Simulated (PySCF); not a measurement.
Run report: C5H13PSi (charge −2), NMR shielding calculation

The run: NMR shielding calculation of C5H13PSi, charge −2. Method and program: GIAO B97-2/IGLO-II NMR shielding, non-relativistic, gas phase (PySCF 2.14.0).

The run did not end well. The geometry comes from this level: GFN2-xTB.

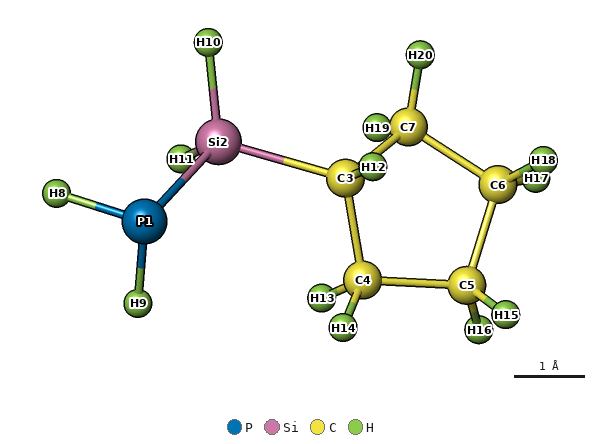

The structure (ball-and-stick view, seen at a tilt; atoms are numbered from 1 in the order of the input).

**The input**
```
{"job": {"kind": "nmr", "xc": "B97-2", "basis": "IGLO-II", "pop": false, "scf": {"diis": false, "max_cycle": 59}}, "charge": -2, "multiplicity": 1}
P      3.326047    -0.485956    -0.969638
Si     1.910897     0.563819     0.417280
C      0.174257     0.408183    -0.339403
C     -0.362258    -1.024745    -0.390492
C     -1.879044    -0.871645    -0.582120
C     -2.215025     0.572025    -0.162994
C     -0.922908     1.133030     0.435268
H      4.412774    -0.393365    -0.121131
H      3.020153    -1.761488    -0.532235
H      2.326270     1.969532     0.492059
H      1.906708     0.008138     1.779818
H      0.185887     0.804058    -1.361358
H     -0.159308    -1.528229     0.557211
H      0.099057    -1.609344    -1.186565
H     -2.154159    -1.039659    -1.623229
H     -2.421375    -1.597340     0.023069
H     -3.041487     0.609538     0.545382
H     -2.498291     1.159092    -1.037284
H     -0.857291     0.879079     1.494603
H     -0.856052     2.215955     0.341752
```

The first line tells a small driver script what to run in PySCF; the rest is the geometry in Å.

Machine: 1 CPU thread, shared host.

Launch command:
```bash
OMP_NUM_THREADS=1 python <driver script> task.json out
```

**Output**
```
final grid: 149728 points
cycle   1  E = -828.6735972311  dE =  9.681e-01  |g| = 6.609e-01  |ddm| = 6.418e+00
cycle   2  E = -828.3358019360  dE =  3.378e-01  |g| = 1.107e+00  |ddm| = 1.655e+01
cycle   3  E = -825.0344296730  dE =  3.301e+00  |g| = 2.732e+00  |ddm| = 1.737e+01
cycle   4  E = -766.6050211657  dE =  5.843e+01  |g| = 1.024e+01  |ddm| = 6.048e+01
cycle   5  E = -645.1018829815  dE =  1.215e+02  |g| = 1.780e+01  |ddm| = 6.678e+01
cycle   6  E = -324.1456203746  dE =  3.210e+02  |g| = 2.920e+01  |ddm| = 4.140e+01
cycle   7  E = -151.9322561226  dE =  1.722e+02  |g| = 4.643e+01  |ddm| = 4.286e+01
cycle   8  E = -228.6159221946  dE = -7.668e+01  |g| = 3.807e+01  |ddm| = 3.778e+01
cycle   9  E = -151.7383749350  dE =  7.688e+01  |g| = 4.650e+01  |ddm| = 3.779e+01
cycle  10  E = -228.7811804954  dE = -7.704e+01  |g| = 3.808e+01  |ddm| = 3.779e+01
cycle  11  E = -151.7412491154  dE =  7.704e+01  |g| = 4.650e+01  |ddm| = 3.779e+01
cycle  12  E = -228.7876908076  dE = -7.705e+01  |g| = 3.808e+01  |ddm| = 3.779e+01
cycle  13  E = -151.7413826186  dE =  7.705e+01  |g| = 4.650e+01  |ddm| = 3.779e+01
cycle  14  E = -228.7879539320  dE = -7.705e+01  |g| = 3.808e+01  |ddm| = 3.779e+01
cycle  15  E = -151.7413880611  dE =  7.705e+01  |g| = 4.650e+01  |ddm| = 3.779e+01
cycle  16  E = -228.7879645835  dE = -7.705e+01  |g| = 3.808e+01  |ddm| = 3.779e+01
cycle  17  E = -151.7413882815  dE =  7.705e+01  |g| = 4.650e+01  |ddm| = 3.779e+01
cycle  18  E = -228.7879650148  dE = -7.705e+01  |g| = 3.808e+01  |ddm| = 3.779e+01
cycle  19  E = -151.7413882904  dE =  7.705e+01  |g| = 4.650e+01  |ddm| = 3.779e+01
cycle  20  E = -228.7879650323  dE = -7.705e+01  |g| = 3.808e+01  |ddm| = 3.779e+01
cycle  21  E = -151.7413882908  dE =  7.705e+01  |g| = 4.650e+01  |ddm| = 3.779e+01
cycle  22  E = -228.7879650330  dE = -7.705e+01  |g| = 3.808e+01  |ddm| = 3.779e+01
cycle  23  E = -151.7413882908  dE =  7.705e+01  |g| = 4.650e+01  |ddm| = 3.779e+01
cycle  24  E = -228.7879650330  dE = -7.705e+01  |g| = 3.808e+01  |ddm| = 3.779e+01
cycle  25  E = -151.7413882908  dE =  7.705e+01  |g| = 4.650e+01  |ddm| = 3.779e+01
cycle  26  E = -228.7879650330  dE = -7.705e+01  |g| = 3.808e+01  |ddm| = 3.779e+01
cycle  27  E = -151.7413882908  dE =  7.705e+01  |g| = 4.650e+01  |ddm| = 3.779e+01
cycle  28  E = -228.7879650330  dE = -7.705e+01  |g| = 3.808e+01  |ddm| = 3.779e+01
cycle  29  E = -151.7413882908  dE =  7.705e+01  |g| = 4.650e+01  |ddm| = 3.779e+01
cycle  30  E = -228.7879650330  dE = -7.705e+01  |g| = 3.808e+01  |ddm| = 3.779e+01
cycle  31  E = -151.7413882908  dE =  7.705e+01  |g| = 4.650e+01  |ddm| = 3.779e+01
cycle  32  E = -228.7879650330  dE = -7.705e+01  |g| = 3.808e+01  |ddm| = 3.779e+01
cycle  33  E = -151.7413882908  dE =  7.705e+01  |g| = 4.650e+01  |ddm| = 3.779e+01
cycle  34  E = -228.7879650330  dE = -7.705e+01  |g| = 3.808e+01  |ddm| = 3.779e+01
cycle  35  E = -151.7413882908  dE =  7.705e+01  |g| = 4.650e+01  |ddm| = 3.779e+01
cycle  36  E = -228.7879650330  dE = -7.705e+01  |g| = 3.808e+01  |ddm| = 3.779e+01
cycle  37  E = -151.7413882908  dE =  7.705e+01  |g| = 4.650e+01  |ddm| = 3.779e+01
cycle  38  E = -228.7879650330  dE = -7.705e+01  |g| = 3.808e+01  |ddm| = 3.779e+01
cycle  39  E = -151.7413882908  dE =  7.705e+01  |g| = 4.650e+01  |ddm| = 3.779e+01
cycle  40  E = -228.7879650330  dE = -7.705e+01  |g| = 3.808e+01  |ddm| = 3.779e+01
cycle  41  E = -151.7413882908  dE =  7.705e+01  |g| = 4.650e+01  |ddm| = 3.779e+01
cycle  42  E = -228.7879650330  dE = -7.705e+01  |g| = 3.808e+01  |ddm| = 3.779e+01
cycle  43  E = -151.7413882908  dE =  7.705e+01  |g| = 4.650e+01  |ddm| = 3.779e+01
cycle  44  E = -228.7879650330  dE = -7.705e+01  |g| = 3.808e+01  |ddm| = 3.779e+01
cycle  45  E = -151.7413882908  dE =  7.705e+01  |g| = 4.650e+01  |ddm| = 3.779e+01
cycle  46  E = -228.7879650330  dE = -7.705e+01  |g| = 3.808e+01  |ddm| = 3.779e+01
cycle  47  E = -151.7413882908  dE =  7.705e+01  |g| = 4.650e+01  |ddm| = 3.779e+01
cycle  48  E = -228.7879650330  dE = -7.705e+01  |g| = 3.808e+01  |ddm| = 3.779e+01
cycle  49  E = -151.7413882908  dE =  7.705e+01  |g| = 4.650e+01  |ddm| = 3.779e+01
cycle  50  E = -228.7879650330  dE = -7.705e+01  |g| = 3.808e+01  |ddm| = 3.779e+01
cycle  51  E = -151.7413882908  dE =  7.705e+01  |g| = 4.650e+01  |ddm| = 3.779e+01
cycle  52  E = -228.7879650330  dE = -7.705e+01  |g| = 3.808e+01  |ddm| = 3.779e+01
cycle  53  E = -151.7413882908  dE =  7.705e+01  |g| = 4.650e+01  |ddm| = 3.779e+01
cycle  54  E = -228.7879650330  dE = -7.705e+01  |g| = 3.808e+01  |ddm| = 3.779e+01
cycle  55  E = -151.7413882908  dE =  7.705e+01  |g| = 4.650e+01  |ddm| = 3.779e+01
cycle  56  E = -228.7879650330  dE = -7.705e+01  |g| = 3.808e+01  |ddm| = 3.779e+01
cycle  57  E = -151.7413882908  dE =  7.705e+01  |g| = 4.650e+01  |ddm| = 3.779e+01
cycle  58  E = -228.7879650330  dE = -7.705e+01  |g| = 3.808e+01  |ddm| = 3.779e+01
cycle  59  E = -151.7413882908  dE =  7.705e+01  |g| = 4.650e+01  |ddm| = 3.779e+01
SCF not converged, last energy = -151.7413882908
```

**Outcome**

| quantity | value |
| --- | --- |
| outcome | not converged |
| total energy | −151.741388 hartree |
| HOMO | −149.30 eV |
| LUMO | −143.66 eV |
| wall time | 91 s |
| peak memory | 0.86 GiB |

**Diagnosis**

Some settings of this run were drawn to be unusual or wrong. The run did not converge. At least one of its steps failed, so the values that rest on that step are not results.

Hardware: one thread of AMD EPYC 7R43. The machine was shared with other jobs.
